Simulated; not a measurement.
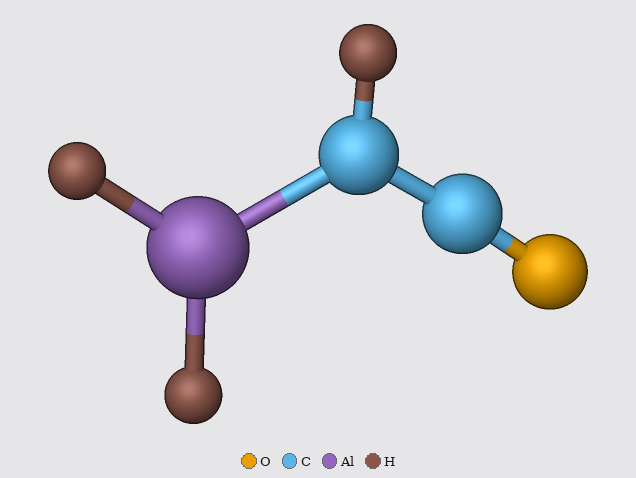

The geometry was computed by an optimisation with PBE-D4/def2-SVP. No frequency run is at hand to confirm it as a minimum. Level of theory: RKS PBE-D4/def2-SVP.

Question: Give the dipole moment at this level.

Answer: 1.12 D.

Question: What is the dispersion correction?

Answer: −11.2 kJ/mol.

Cost: the run behind this (7 atoms in its input) took 9.5 s (wall time) on 2 threads of Arm Neoverse V2. The host was shared, and the program was a development build.
